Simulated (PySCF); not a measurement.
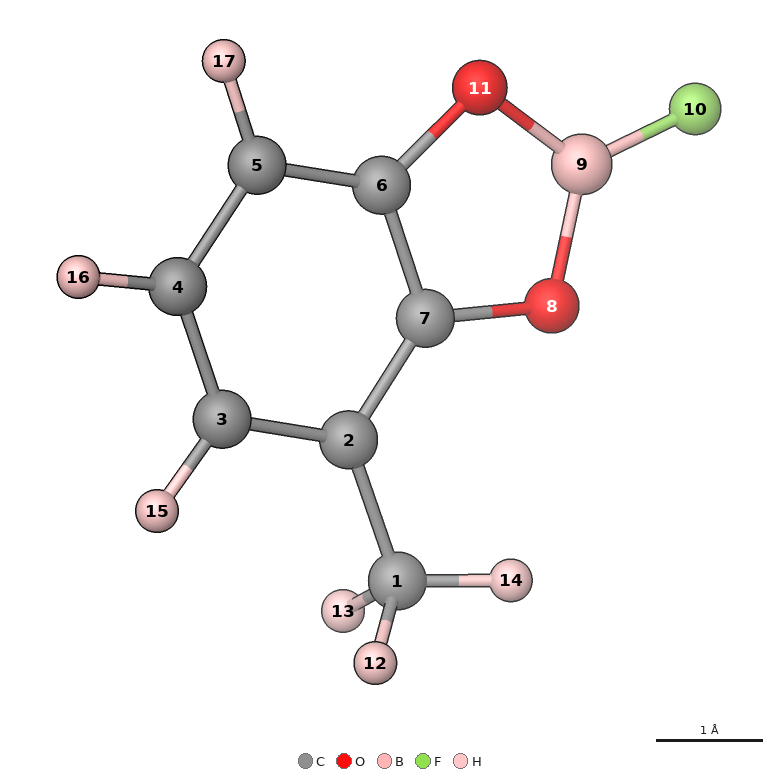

Orthographic view. Depth is shown by fading: the farther an atom, the more it takes the colour of the background. The geometry was computed by an optimisation with PBE0-D3(BJ)/def2-SVP. No frequency run is at hand to confirm it as a minimum.

Write the connection table.

C1: C2, H12, H13, H14
C2: C1, C3, C7
C3: C2, C4, H15
C4: C3, C5, H16
C5: C4, C6, H17
C6: C5, C7, O11
C7: C2, C6, O8
O8: C7, B9
B9: O8, F10, O11
F10: B9
O11: C6, B9
(terminal hydrogens appear only as neighbours)

Cost: the PBE0-D3(BJ)/def2-SVP geometry optimisation behind this (17 atoms in its input) took 2.7 min of wall time on one thread (processor not recorded).
